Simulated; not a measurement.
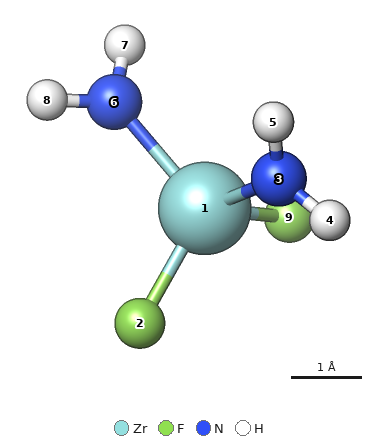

Fig. 1: The structure as given in the input (ball-and-stick view, seen at a tilt; atoms are numbered from 1 in the order of the input). Sticks mark near contacts. Bond lengths as drawn: F–Zr 1.92 Å, H–N 1.02 Å and N–Zr 2.03 Å.

## ZrN2H4F2: molecular dynamics (part 1 of 4)

- system: ZrN2H4F2
- method: RKS r2SCAN/def2-SVP

It belongs to a series of runs on one base structure; here: dynamics from the start. Figures and captions count atoms from 1; the log counts them from 0 in places.

Input file:
```yaml
crystal:
  periodic: [false, false, false]
  atoms:
    - { symbol: Zr, position_ang: [0.002504, 0.030081, 0.004191] }
    - { symbol: F, position_ang: [0.134172, 0.048091, 1.923393] }
    - { symbol: "N", position_ang: [1.886035, 0.012875, -0.764238] }
    - { symbol: H, position_ang: [2.566955, -0.726791, -0.585795] }
    - { symbol: H, position_ang: [2.32564, 0.699656, -1.374793] }
    - { symbol: "N", position_ang: [-0.888297, 1.721488, -0.680115] }
    - { symbol: H, position_ang: [-1.479581, 1.79436, -1.509147] }
    - { symbol: H, position_ang: [-0.929529, 2.616626, -0.191067] }
    - { symbol: F, position_ang: [-0.921199, -1.536387, -0.623429] }
basis:
  gaussian: { orbitals: def2-SVP }
hamiltonian:
  xc: r2scan
md:
  timestep: 0.5
  n_steps: 100
  ensemble: nve
  temperature: 700.0
  initial_velocities: maxwell_boltzmann
  seed: 461136
```

Launched with:
```bash
dft run input.yaml --threads 2 --pin off --max-ram 3072MiB --backend cpu --events-out ev --progress --plain --runs-dir out
```

The program's output:
```
Engine: dft, x86_64-unknown-linux-gnu
Functional definition: r2SCAN
  parameter k0 = 0.174
  parameter k1 = 0.065
  parameter a1 = 4.9479
  exchange = r2scan_x(k0 = k0, k1 = k1, a1 = a1)
  correlation = r2scan_c
1150 factors; their error is unknown
mean field evaluation 1: about -9738.8339 eV, gradient 9.6e1 eV
mean field evaluation 2: about -9618.8106 eV, gradient 2.3e2 eV
mean field evaluation 4: about -9756.2148 eV, gradient 8.3e0 eV
mean field evaluation 8: about -9756.4063 eV, gradient 3.3e-2 eV
mean field evaluation 16: about -9756.3684 eV, gradient 1.6e-4 eV
mean field -9756.36839228 eV, -358.5399253123 hartree, gradient 4.9e-5 eV, S^2 0.000000; 0 other end points of the search recorded, 0 dependent functions left out
the calculation of the forces begins
reference -9756.36842508 eV, -358.5399265176 hartree; 24, 24 occupied and 83, 83 virtual orbitals, 1150 factors
md step     0: t =     0.00 fs  T =   700.0 K  F+E_penalty+E_count = -9756.36839228 eV  E_kin = 0.633374 eV  conserved = -9755.73501829 eV  (29 SCF iters)
these checks for a lower state are left out or cut short: starts, cluster_reference, orbital_swaps, neighbouring_geometries, increment
1150 factors; their error is unknown
mean field -9756.35385608 eV, -358.5393911169 hartree, gradient 8.7e-6 eV, S^2 0.000000; 0 other end points of the search recorded, 0 dependent functions left out
the calculation of the forces begins
reference -9756.35388886 eV, -358.5393923216 hartree; 24, 24 occupied and 83, 83 virtual orbitals, 1150 factors
md step     1: t =     0.50 fs  T =   684.4 K  F+E_penalty+E_count = -9756.35385608 eV  E_kin = 0.619270 eV  conserved = -9755.73458576 eV  (32 SCF iters)
[... from here on the SCF iterations and repeated set-up lines of each step are left out, up to the last step ...]
md step     2: t =     1.00 fs  T =   644.3 K  F+E_penalty+E_count = -9756.31658737 eV  E_kin = 0.583011 eV  conserved = -9755.73357597 eV  (32 SCF iters)
md step     3: t =     1.50 fs  T =   596.5 K  F+E_penalty+E_count = -9756.27213543 eV  E_kin = 0.539695 eV  conserved = -9755.73244079 eV  (32 SCF iters)
md step     4: t =     2.00 fs  T =   559.6 K  F+E_penalty+E_count = -9756.23803295 eV  E_kin = 0.506342 eV  conserved = -9755.73169083 eV  (32 SCF iters)
md step     5: t =     2.50 fs  T =   546.3 K  F+E_penalty+E_count = -9756.22590969 eV  E_kin = 0.494263 eV  conserved = -9755.73164696 eV  (32 SCF iters)
md step     6: t =     3.00 fs  T =   557.3 K  F+E_penalty+E_count = -9756.23654635 eV  E_kin = 0.504276 eV  conserved = -9755.73227017 eV  (32 SCF iters)
md step     7: t =     3.50 fs  T =   582.6 K  F+E_penalty+E_count = -9756.26037440 eV  E_kin = 0.527153 eV  conserved = -9755.73322169 eV  (32 SCF iters)
md step     8: t =     4.00 fs  T =   606.2 K  F+E_penalty+E_count = -9756.28258787 eV  E_kin = 0.548501 eV  conserved = -9755.73408650 eV  (31 SCF iters)
md step     9: t =     4.50 fs  T =   613.4 K  F+E_penalty+E_count = -9756.28961117 eV  E_kin = 0.555056 eV  conserved = -9755.73455505 eV  (31 SCF iters)
md step    10: t =     5.00 fs  T =   596.4 K  F+E_penalty+E_count = -9756.27412445 eV  E_kin = 0.539657 eV  conserved = -9755.73446783 eV  (31 SCF iters)
md step    11: t =     5.50 fs  T =   556.9 K  F+E_penalty+E_count = -9756.23769367 eV  E_kin = 0.503878 eV  conserved = -9755.73381523 eV  (31 SCF iters)
md step    12: t =     6.00 fs  T =   506.2 K  F+E_penalty+E_count = -9756.19081009 eV  E_kin = 0.458026 eV  conserved = -9755.73278424 eV  (31 SCF iters)
md step    13: t =     6.50 fs  T =   461.9 K  F+E_penalty+E_count = -9756.14969628 eV  E_kin = 0.417899 eV  conserved = -9755.73179697 eV  (31 SCF iters)
md step    14: t =     7.00 fs  T =   440.1 K  F+E_penalty+E_count = -9756.12961597 eV  E_kin = 0.398242 eV  conserved = -9755.73137352 eV  (31 SCF iters)
md step    15: t =     7.50 fs  T =   447.8 K  F+E_penalty+E_count = -9756.13698130 eV  E_kin = 0.405177 eV  conserved = -9755.73180407 eV  (31 SCF iters)
md step    16: t =     8.00 fs  T =   477.7 K  F+E_penalty+E_count = -9756.16510272 eV  E_kin = 0.432203 eV  conserved = -9755.73289930 eV  (31 SCF iters)
md step    17: t =     8.50 fs  T =   511.7 K  F+E_penalty+E_count = -9756.19710448 eV  E_kin = 0.463009 eV  conserved = -9755.73409565 eV  (31 SCF iters)
md step    18: t =     9.00 fs  T =   530.1 K  F+E_penalty+E_count = -9756.21446627 eV  E_kin = 0.479653 eV  conserved = -9755.73481306 eV  (30 SCF iters)
md step    19: t =     9.50 fs  T =   520.8 K  F+E_penalty+E_count = -9756.20596451 eV  E_kin = 0.471220 eV  conserved = -9755.73474479 eV  (30 SCF iters)
md step    20: t =    10.00 fs  T =   484.7 K  F+E_penalty+E_count = -9756.17252890 eV  E_kin = 0.438580 eV  conserved = -9755.73394871 eV  (30 SCF iters)
md step    21: t =    10.50 fs  T =   435.0 K  F+E_penalty+E_count = -9756.12640618 eV  E_kin = 0.393607 eV  conserved = -9755.73279918 eV  (31 SCF iters)
md step    22: t =    11.00 fs  T =   390.7 K  F+E_penalty+E_count = -9756.08533504 eV  E_kin = 0.353499 eV  conserved = -9755.73183567 eV  (31 SCF iters)
md step    23: t =    11.50 fs  T =   367.7 K  F+E_penalty+E_count = -9756.06421225 eV  E_kin = 0.332709 eV  conserved = -9755.73150332 eV  (32 SCF iters)
md step    24: t =    12.00 fs  T =   371.7 K  F+E_penalty+E_count = -9756.06825957 eV  E_kin = 0.336352 eV  conserved = -9755.73190748 eV  (31 SCF iters)
md step    25: t =    12.50 fs  T =   396.3 K  F+E_penalty+E_count = -9756.09132674 eV  E_kin = 0.358541 eV  conserved = -9755.73278575 eV  (31 SCF iters)
md step    26: t =    13.00 fs  T =   426.7 K  F+E_penalty+E_count = -9756.11977277 eV  E_kin = 0.386056 eV  conserved = -9755.73371648 eV  (31 SCF iters)
md step    27: t =    13.50 fs  T =   447.2 K  F+E_penalty+E_count = -9756.13894331 eV  E_kin = 0.404592 eV  conserved = -9755.73435144 eV  (31 SCF iters)
md step    28: t =    14.00 fs  T =   446.8 K  F+E_penalty+E_count = -9756.13876415 eV  E_kin = 0.404264 eV  conserved = -9755.73450013 eV  (31 SCF iters)
md step    29: t =    14.50 fs  T =   423.1 K  F+E_penalty+E_count = -9756.11695582 eV  E_kin = 0.382850 eV  conserved = -9755.73410624 eV  (30 SCF iters)
md step    30: t =    15.00 fs  T =   383.2 K  F+E_penalty+E_count = -9756.07995723 eV  E_kin = 0.346707 eV  conserved = -9755.73324994 eV  (31 SCF iters)
md step    31: t =    15.50 fs  T =   341.7 K  F+E_penalty+E_count = -9756.04143511 eV  E_kin = 0.309222 eV  conserved = -9755.73221325 eV  (31 SCF iters)
md step    32: t =    16.00 fs  T =   316.3 K  F+E_penalty+E_count = -9756.01762076 eV  E_kin = 0.286152 eV  conserved = -9755.73146919 eV  (31 SCF iters)
md step    33: t =    16.50 fs  T =   318.8 K  F+E_penalty+E_count = -9756.01995352 eV  E_kin = 0.288496 eV  conserved = -9755.73145739 eV  (31 SCF iters)
md step    34: t =    17.00 fs  T =   349.5 K  F+E_penalty+E_count = -9756.04851213 eV  E_kin = 0.316259 eV  conserved = -9755.73225348 eV  (31 SCF iters)
md step    35: t =    17.50 fs  T =   395.1 K  F+E_penalty+E_count = -9756.09099450 eV  E_kin = 0.357532 eV  conserved = -9755.73346225 eV  (31 SCF iters)
md step    36: t =    18.00 fs  T =   435.7 K  F+E_penalty+E_count = -9756.12872111 eV  E_kin = 0.394254 eV  conserved = -9755.73446749 eV  (31 SCF iters)
md step    37: t =    18.50 fs  T =   454.5 K  F+E_penalty+E_count = -9756.14604539 eV  E_kin = 0.411252 eV  conserved = -9755.73479296 eV  (31 SCF iters)
md step    38: t =    19.00 fs  T =   445.9 K  F+E_penalty+E_count = -9756.13776285 eV  E_kin = 0.403450 eV  conserved = -9755.73431263 eV  (30 SCF iters)
md step    39: t =    19.50 fs  T =   417.6 K  F+E_penalty+E_count = -9756.11114530 eV  E_kin = 0.377869 eV  conserved = -9755.73327591 eV  (31 SCF iters)
md step    40: t =    20.00 fs  T =   386.7 K  F+E_penalty+E_count = -9756.08208779 eV  E_kin = 0.349891 eV  conserved = -9755.73219694 eV  (32 SCF iters)
md step    41: t =    20.50 fs  T =   370.9 K  F+E_penalty+E_count = -9756.06717046 eV  E_kin = 0.335560 eV  conserved = -9755.73161008 eV  (32 SCF iters)
md step    42: t =    21.00 fs  T =   379.9 K  F+E_penalty+E_count = -9756.07547600 eV  E_kin = 0.343703 eV  conserved = -9755.73177273 eV  (32 SCF iters)
md step    43: t =    21.50 fs  T =   411.2 K  F+E_penalty+E_count = -9756.10460757 eV  E_kin = 0.372074 eV  conserved = -9755.73253380 eV  (32 SCF iters)
md step    44: t =    22.00 fs  T =   452.4 K  F+E_penalty+E_count = -9756.14284727 eV  E_kin = 0.409361 eV  conserved = -9755.73348653 eV  (32 SCF iters)
md step    45: t =    22.50 fs  T =   487.5 K  F+E_penalty+E_count = -9756.17530152 eV  E_kin = 0.441063 eV  conserved = -9755.73423827 eV  (32 SCF iters)
md step    46: t =    23.00 fs  T =   503.4 K  F+E_penalty+E_count = -9756.19007148 eV  E_kin = 0.455510 eV  conserved = -9755.73456176 eV  (32 SCF iters)
md step    47: t =    23.50 fs  T =   494.8 K  F+E_penalty+E_count = -9756.18205062 eV  E_kin = 0.447669 eV  conserved = -9755.73438204 eV  (32 SCF iters)
md step    48: t =    24.00 fs  T =   464.8 K  F+E_penalty+E_count = -9756.15426438 eV  E_kin = 0.420531 eV  conserved = -9755.73373301 eV  (32 SCF iters)
md step    49: t =    24.50 fs  T =   424.9 K  F+E_penalty+E_count = -9756.11722022 eV  E_kin = 0.384430 eV  conserved = -9755.73278977 eV  (32 SCF iters)
md step    50: t =    25.00 fs  T =   391.2 K  F+E_penalty+E_count = -9756.08588392 eV  E_kin = 0.353970 eV  conserved = -9755.73191391 eV  (32 SCF iters)
md step    51: t =    25.50 fs  T =   378.3 K  F+E_penalty+E_count = -9756.07388321 eV  E_kin = 0.342326 eV  conserved = -9755.73155741 eV  (32 SCF iters)
md step    52: t =    26.00 fs  T =   391.9 K  F+E_penalty+E_count = -9756.08661869 eV  E_kin = 0.354632 eV  conserved = -9755.73198640 eV  (32 SCF iters)
md step    53: t =    26.50 fs  T =   424.8 K  F+E_penalty+E_count = -9756.11738557 eV  E_kin = 0.384343 eV  conserved = -9755.73304222 eV  (32 SCF iters)
md step    54: t =    27.00 fs  T =   459.4 K  F+E_penalty+E_count = -9756.14989495 eV  E_kin = 0.415697 eV  conserved = -9755.73419762 eV  (32 SCF iters)
md step    55: t =    27.50 fs  T =   476.8 K  F+E_penalty+E_count = -9756.16632939 eV  E_kin = 0.431460 eV  conserved = -9755.73486892 eV  (32 SCF iters)
md step    56: t =    28.00 fs  T =   465.9 K  F+E_penalty+E_count = -9756.15632158 eV  E_kin = 0.421598 eV  conserved = -9755.73472350 eV  (32 SCF iters)
md step    57: t =    28.50 fs  T =   429.1 K  F+E_penalty+E_count = -9756.12211868 eV  E_kin = 0.388290 eV  conserved = -9755.73382832 eV  (30 SCF iters)
md step    58: t =    29.00 fs  T =   381.2 K  F+E_penalty+E_count = -9756.07753322 eV  E_kin = 0.344907 eV  conserved = -9755.73262589 eV  (32 SCF iters)
md step    59: t =    29.50 fs  T =   341.9 K  F+E_penalty+E_count = -9756.04108363 eV  E_kin = 0.309353 eV  conserved = -9755.73173033 eV  (32 SCF iters)
md step    60: t =    30.00 fs  T =   326.0 K  F+E_penalty+E_count = -9756.02659524 eV  E_kin = 0.295016 eV  conserved = -9755.73157958 eV  (32 SCF iters)
md step    61: t =    30.50 fs  T =   336.4 K  F+E_penalty+E_count = -9756.03651045 eV  E_kin = 0.304338 eV  conserved = -9755.73217230 eV  (32 SCF iters)
md step    62: t =    31.00 fs  T =   363.2 K  F+E_penalty+E_count = -9756.06176744 eV  E_kin = 0.328640 eV  conserved = -9755.73312695 eV  (32 SCF iters)
md step    63: t =    31.50 fs  T =   390.7 K  F+E_penalty+E_count = -9756.08746002 eV  E_kin = 0.353476 eV  conserved = -9755.73398432 eV  (32 SCF iters)
md step    64: t =    32.00 fs  T =   403.9 K  F+E_penalty+E_count = -9756.09992575 eV  E_kin = 0.365475 eV  conserved = -9755.73445069 eV  (32 SCF iters)
md step    65: t =    32.50 fs  T =   394.7 K  F+E_penalty+E_count = -9756.09156693 eV  E_kin = 0.357138 eV  conserved = -9755.73442896 eV  (32 SCF iters)
md step    66: t =    33.00 fs  T =   363.3 K  F+E_penalty+E_count = -9756.06264852 eV  E_kin = 0.328705 eV  conserved = -9755.73394378 eV  (32 SCF iters)
md step    67: t =    33.50 fs  T =   318.1 K  F+E_penalty+E_count = -9756.02095350 eV  E_kin = 0.287837 eV  conserved = -9755.73311654 eV  (32 SCF iters)
md step    68: t =    34.00 fs  T =   273.5 K  F+E_penalty+E_count = -9755.97965111 eV  E_kin = 0.247438 eV  conserved = -9755.73221356 eV  (32 SCF iters)
md step    69: t =    34.50 fs  T =   244.5 K  F+E_penalty+E_count = -9755.95288346 eV  E_kin = 0.221245 eV  conserved = -9755.73163823 eV  (32 SCF iters)
md step    70: t =    35.00 fs  T =   240.6 K  F+E_penalty+E_count = -9755.94947747 eV  E_kin = 0.217731 eV  conserved = -9755.73174666 eV  (32 SCF iters)
md step    71: t =    35.50 fs  T =   259.8 K  F+E_penalty+E_count = -9755.96764279 eV  E_kin = 0.235069 eV  conserved = -9755.73257368 eV  (32 SCF iters)
md step    72: t =    36.00 fs  T =   288.3 K  F+E_penalty+E_count = -9755.99461876 eV  E_kin = 0.260885 eV  conserved = -9755.73373334 eV  (32 SCF iters)
md step    73: t =    36.50 fs  T =   307.2 K  F+E_penalty+E_count = -9756.01261758 eV  E_kin = 0.277992 eV  conserved = -9755.73462582 eV  (32 SCF iters)
md step    74: t =    37.00 fs  T =   301.9 K  F+E_penalty+E_count = -9756.00799026 eV  E_kin = 0.273210 eV  conserved = -9755.73477996 eV  (32 SCF iters)
md step    75: t =    37.50 fs  T =   270.1 K  F+E_penalty+E_count = -9755.97847108 eV  E_kin = 0.244377 eV  conserved = -9755.73409452 eV  (32 SCF iters)
md step    76: t =    38.00 fs  T =   223.0 K  F+E_penalty+E_count = -9755.93470709 eV  E_kin = 0.201809 eV  conserved = -9755.73289817 eV  (31 SCF iters)
md step    77: t =    38.50 fs  T =   180.5 K  F+E_penalty+E_count = -9755.89514665 eV  E_kin = 0.163342 eV  conserved = -9755.73180510 eV  (32 SCF iters)
md step    78: t =    39.00 fs  T =   160.5 K  F+E_penalty+E_count = -9755.87662777 eV  E_kin = 0.145251 eV  conserved = -9755.73137710 eV  (32 SCF iters)
md step    79: t =    39.50 fs  T =   170.3 K  F+E_penalty+E_count = -9755.88583004 eV  E_kin = 0.154053 eV  conserved = -9755.73177721 eV  (32 SCF iters)
md step    80: t =    40.00 fs  T =   203.4 K  F+E_penalty+E_count = -9755.91670189 eV  E_kin = 0.183996 eV  conserved = -9755.73270632 eV  (32 SCF iters)
md step    81: t =    40.50 fs  T =   244.4 K  F+E_penalty+E_count = -9755.95482938 eV  E_kin = 0.221160 eV  conserved = -9755.73366929 eV  (32 SCF iters)
md step    82: t =    41.00 fs  T =   277.1 K  F+E_penalty+E_count = -9755.98496586 eV  E_kin = 0.250680 eV  conserved = -9755.73428536 eV  (32 SCF iters)
md step    83: t =    41.50 fs  T =   290.4 K  F+E_penalty+E_count = -9755.99711916 eV  E_kin = 0.262722 eV  conserved = -9755.73439713 eV  (32 SCF iters)
md step    84: t =    42.00 fs  T =   282.2 K  F+E_penalty+E_count = -9755.98930941 eV  E_kin = 0.255296 eV  conserved = -9755.73401377 eV  (32 SCF iters)
md step    85: t =    42.50 fs  T =   258.9 K  F+E_penalty+E_count = -9755.96755453 eV  E_kin = 0.234298 eV  conserved = -9755.73325631 eV  (32 SCF iters)
md step    86: t =    43.00 fs  T =   233.7 K  F+E_penalty+E_count = -9755.94383666 eV  E_kin = 0.211465 eV  conserved = -9755.73237121 eV  (32 SCF iters)
md step    87: t =    43.50 fs  T =   221.3 K  F+E_penalty+E_count = -9755.93200686 eV  E_kin = 0.200277 eV  conserved = -9755.73173009 eV  (32 SCF iters)
md step    88: t =    44.00 fs  T =   232.3 K  F+E_penalty+E_count = -9755.94192067 eV  E_kin = 0.210228 eV  conserved = -9755.73169250 eV  (32 SCF iters)
md step    89: t =    44.50 fs  T =   267.1 K  F+E_penalty+E_count = -9755.97400828 eV  E_kin = 0.241642 eV  conserved = -9755.73236658 eV  (32 SCF iters)
md step    90: t =    45.00 fs  T =   314.2 K  F+E_penalty+E_count = -9756.01778344 eV  E_kin = 0.284305 eV  conserved = -9755.73347796 eV  (31 SCF iters)
md step    91: t =    45.50 fs  T =   355.4 K  F+E_penalty+E_count = -9756.05611452 eV  E_kin = 0.321615 eV  conserved = -9755.73449919 eV  (31 SCF iters)
md step    92: t =    46.00 fs  T =   374.0 K  F+E_penalty+E_count = -9756.07332519 eV  E_kin = 0.338390 eV  conserved = -9755.73493477 eV  (31 SCF iters)
md step    93: t =    46.50 fs  T =   362.8 K  F+E_penalty+E_count = -9756.06283599 eV  E_kin = 0.328275 eV  conserved = -9755.73456119 eV  (32 SCF iters)
md step    94: t =    47.00 fs  T =   328.3 K  F+E_penalty+E_count = -9756.03059460 eV  E_kin = 0.297060 eV  conserved = -9755.73353429 eV  (32 SCF iters)
md step    95: t =    47.50 fs  T =   287.6 K  F+E_penalty+E_count = -9755.99258187 eV  E_kin = 0.260234 eV  conserved = -9755.73234745 eV  (32 SCF iters)
md step    96: t =    48.00 fs  T =   260.3 K  F+E_penalty+E_count = -9755.96715217 eV  E_kin = 0.235548 eV  conserved = -9755.73160462 eV  (30 SCF iters)
md step    97: t =    48.50 fs  T =   258.8 K  F+E_penalty+E_count = -9755.96580719 eV  E_kin = 0.234139 eV  conserved = -9755.73166792 eV  (32 SCF iters)
md step    98: t =    49.00 fs  T =   282.1 K  F+E_penalty+E_count = -9755.98767302 eV  E_kin = 0.255237 eV  conserved = -9755.73243573 eV  (32 SCF iters)
md step    99: t =    49.50 fs  T =   317.7 K  F+E_penalty+E_count = -9756.02092441 eV  E_kin = 0.287468 eV  conserved = -9755.73345685 eV  (32 SCF iters)
these checks for a lower state are left out or cut short: starts, cluster_reference, orbital_swaps, neighbouring_geometries, increment
1150 factors; their error is unknown
mean field -9756.04956158 eV, -358.5282085001 hartree, gradient 9.8e-6 eV, S^2 0.000000; 0 other end points of the search recorded, 0 dependent functions left out
the calculation of the forces begins
reference -9756.04959394 eV, -358.5282096895 hartree; 24, 24 occupied and 83, 83 virtual orbitals, 1150 factors
1150 factors; their error is unknown
mean field evaluation 832: about -9756.0867 eV, gradient 1.4e0 eV
mean field -9756.04956158 eV, -358.5282085001 hartree, gradient 1.2e-5 eV, S^2 0.000000; 1 other end points of the search recorded, 0 dependent functions left out
the calculation of the forces begins
reference -9756.04959394 eV, -358.5282096895 hartree; 24, 24 occupied and 83, 83 virtual orbitals, 1150 factors
md step   100: t =    50.00 fs  T =   348.5 K  F+E_penalty+E_count = -9756.04956158 eV  E_kin = 0.315310 eV  conserved = -9755.73425141 eV  (31 SCF iters)
```

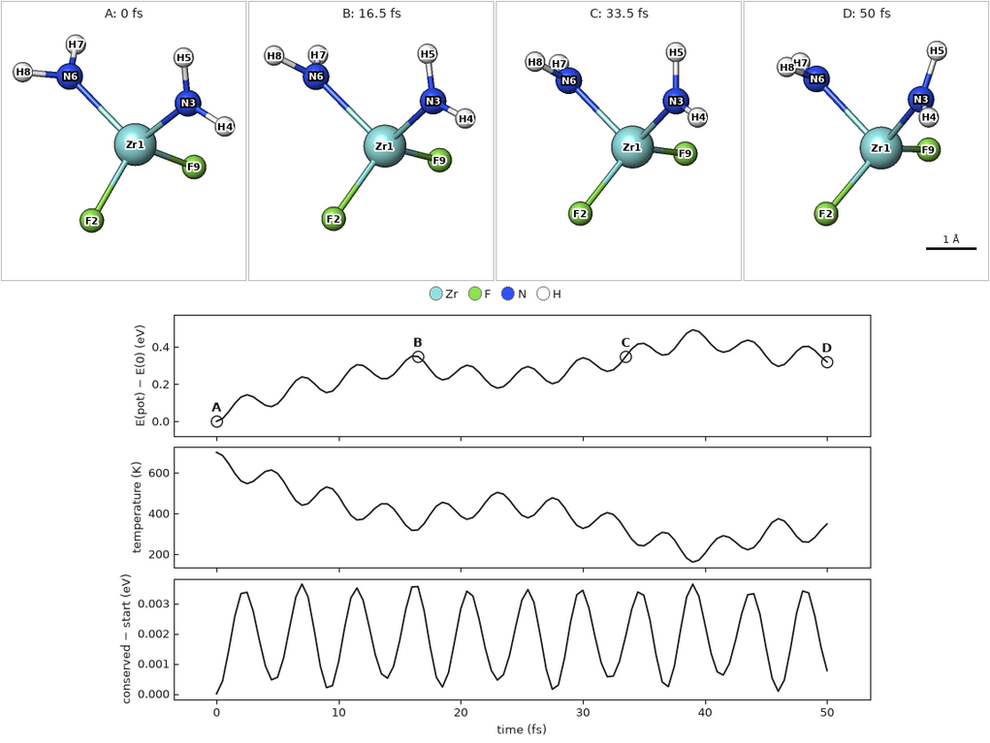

Fig. 2: Frames of the molecular dynamics (ball-and-stick, seen at a tilt) above the curves, on which the letters mark them. The trajectory kept here has 101 frames over 50 fs. The temperature starts at 700 K, ranges from 161 to 700 K and averages 313 K over the second half. The potential energy ends 0.319 eV above its first value. The conserved quantity stays within 0.0036 eV. After an unweighted best fit of the last frame on the first, the root-mean-square displacement is 0.46 Å, and H4 has moved furthest (0.82 Å).

Timing: the r2SCAN/def2-SVP dynamics run behind this (9 atoms in its input) took 3.2 min on 2 threads of Intel Xeon 6975P-C (Granite Rapids), with a peak memory of 0.2 GiB. The host was shared with other jobs. The program was a development build.
